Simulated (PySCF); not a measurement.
**Run report: C₄H₅F₃, excited-state calculation**

System: C₄H₅F₃, SMILES C=CCC(F)(F)F.
Method: TDDFT PBE0/6-31+G*, vertical, gas phase, core orbitals frozen in the response (PySCF 2.14.0).

The geometry comes from this level: PBE0-D3(BJ)/def2-SVP.

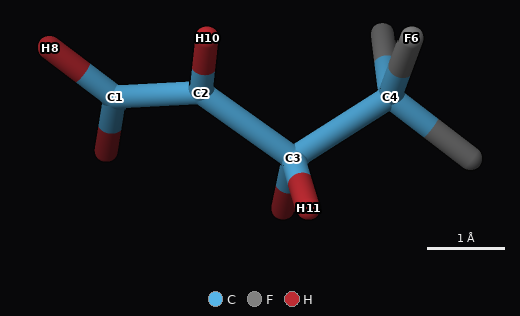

Fig. 1: The structure (stick view, seen at a tilt; atoms are numbered from 1 in the order of the input).

Input
```
{"job": {"kind": "uv", "xc": "PBE0", "basis": "6-31+G*"}, "charge": 0, "multiplicity": 1}
C     -1.980388     0.384495     0.210397
C     -0.797096    -0.113723     0.564819
C      0.266141    -0.538878    -0.396413
C      1.588647     0.147508    -0.155740
F      2.508023    -0.266020    -1.032437
F      2.058852    -0.113470     1.071027
F      1.489201     1.473200    -0.271545
H     -2.722410     0.665664     0.961535
H     -2.251368     0.529046    -0.840429
H     -0.558902    -0.240584     1.627099
H      0.462311    -1.620592    -0.309030
H     -0.027375    -0.335486    -1.436854
```

The first line tells a small driver script what to run in PySCF; the rest is the geometry in Å.

Run on 1 CPU thread, shared host.

Launched with:
```bash
OMP_NUM_THREADS=1 python <driver script> task.json out
```

Output
```
coarse grid: 10704 points
cycle   1  E = -454.3935461417  dE =  1.002e+00  |g| = 8.119e-01  |ddm| = 3.314e+00
cycle   2  E = -454.2900205394  dE =  1.035e-01  |g| = 1.162e+00  |ddm| = 1.396e+00
cycle   3  E = -454.5163708379  dE = -2.264e-01  |g| = 7.254e-02  |ddm| = 8.029e-01
cycle   4  E = -454.5172587877  dE = -8.879e-04  |g| = 3.903e-02  |ddm| = 1.152e-01
cycle   5  E = -454.5176059566  dE = -3.472e-04  |g| = 1.270e-02  |ddm| = 4.735e-02
cycle   6  E = -454.5176453926  dE = -3.944e-05  |g| = 2.347e-03  |ddm| = 1.346e-02
cycle   7  E = -454.5176467599  dE = -1.367e-06  |g| = 2.855e-04  |ddm| = 3.328e-03
final grid: 106504 points
cycle   8  E = -454.5011277085  dE = -2.826e-05  |g| = 8.299e-03  |ddm| = 4.670e-02
cycle   9  E = -454.5011199505  dE =  7.758e-06  |g| = 1.088e-02  |ddm| = 1.699e-02
cycle  10  E = -454.5011427835  dE = -2.283e-05  |g| = 9.483e-04  |ddm| = 9.031e-03
cycle  11  E = -454.5011429803  dE = -1.968e-07  |g| = 2.536e-04  |ddm| = 1.031e-03
cycle  12  E = -454.5011429934  dE = -1.306e-08  |g| = 1.158e-04  |ddm| = 3.220e-04
cycle  13  E = -454.5011429965  dE = -3.153e-09  |g| = 1.963e-05  |ddm| = 1.222e-04
cycle  14  E = -454.5011429966  dE = -9.106e-11  |g| = 5.131e-06  |ddm| = 3.431e-05
```

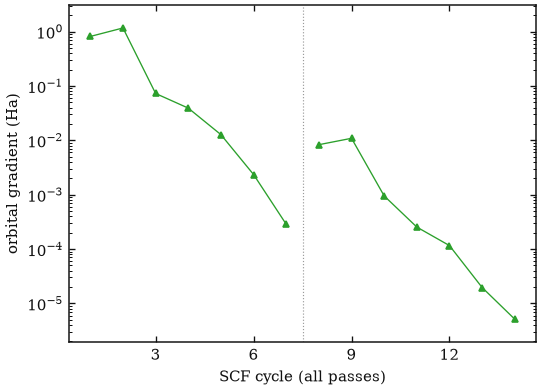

Fig. 2: Convergence of the self-consistent field: orbital gradient against the SCF cycle. The dotted line marks the change from a coarse to the final integration grid. The first 7 cycles use a coarse grid, the final grid takes over at cycle 8, and the field converges after 14 cycles in all.

```
converged SCF energy = -454.5011429966

Static polarisability (au): isotropic 49.667, principal 40.246 45.408 63.348

Singlet excitations
state   eV       nm        f      main configurations
  1   7.1857    172.5   0.07164   H->L+1 0.81, H->L 0.15
  2   7.4055    167.4   0.32723   H->L 0.75, H->L+1 0.12
  3   7.7061    160.9   0.01891   H->L+3 0.61, H->L+2 0.30
  4   7.8777    157.4   0.02029   H->L+2 0.56, H->L+3 0.36
  5   8.2504    150.3   0.00033   H-1->L 0.95
  6   8.4965    145.9   0.00899   H->L+4 0.72, H->L+5 0.20
  7   8.5860    144.4   0.00360   H->L+5 0.73, H->L+4 0.18
  8   8.9378    138.7   0.01315   H->L+6 0.81, H->L+7 0.09
  9   9.0147    137.5   0.02474   H->L+7 0.70, H->L+8 0.15, H->L+6 0.09
 10   9.0431    137.1   0.00091   H-2->L 0.82

Triplet excitations (Tamm-Dancoff, eV): 4.3161 7.0740 7.5877 7.7555
```

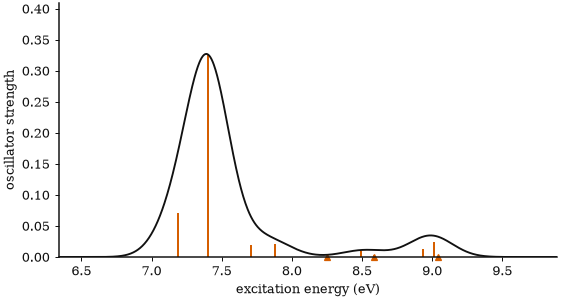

Fig. 3: Computed excitations as sticks (degenerate states added up, dark ones marked on the axis), with a Gaussian envelope of 0.35 eV full width at half maximum, scaled to the tallest. Of the 10 states the lowest lies at 7.19 eV (f = 0.072); the strongest line is at 7.41 eV, or 167 nm (f = 0.327).

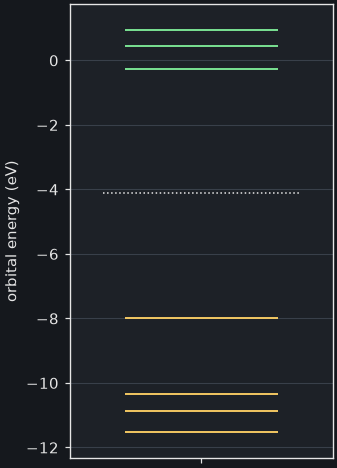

Fig. 4: Orbital energies near the frontier; the dotted line parts filled from empty levels, and levels within 0.02 eV of each other stand side by side. Highest filled −7.98 eV, lowest empty −0.26 eV, 7.72 eV apart.

Results in brief

| quantity | value |
| --- | --- |
| outcome | converged |
| total energy | −454.501143 hartree |
| HOMO | −7.98 eV |
| LUMO | −0.26 eV |
| dipole moment | 2.27 D |
| mean polarisability | 49.67 a.u. |
| lowest singlet excitation | 7.19 eV |
| wall time | 32 s |
| peak memory | 0.7 GiB |

Hardware: one thread of Arm Neoverse N1. The machine was shared with other jobs.
